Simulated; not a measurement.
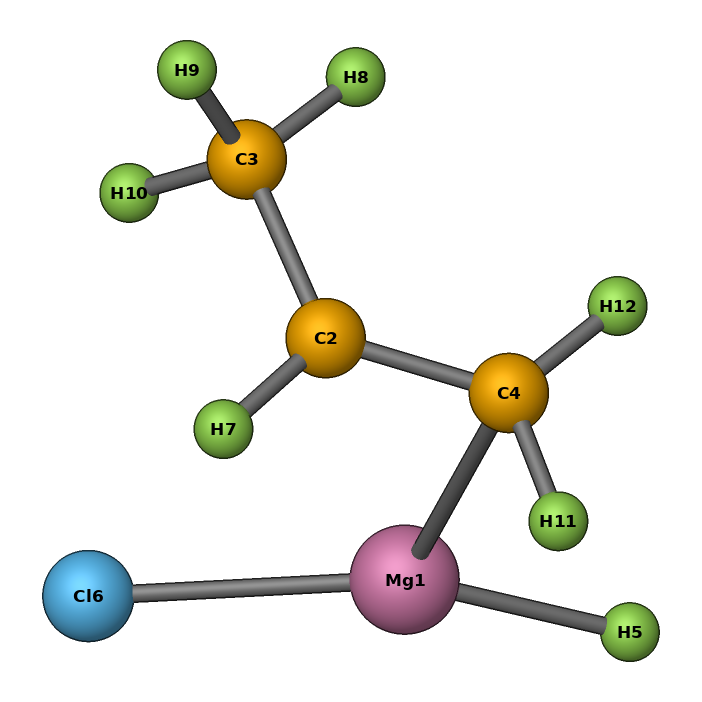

The questions are on Mulliken charges. Computed geometry: PBE0-D4/def2-TZVP optimisation. Properties computed with RKS PBE0-D4/def2-TZVP.

List the Mulliken charges.

```
atom  value (e)
 Mg1       0.53
  C2      −0.08
  C3      −0.35
  C4      −0.43
  H5      −0.15
 Cl6      −0.51
  H7       0.17
  H8       0.13
  H9       0.15
 H10       0.18
 H11       0.18
 H12       0.18
```

Mulliken values depend strongly on the basis set and can even reverse the polarity of a bond.

Run time: the PBE0-D4/def2-TZVP run behind this (12 atoms in its input) needed 37 s of wall time on 8 threads (processor not recorded). The program was a development build.
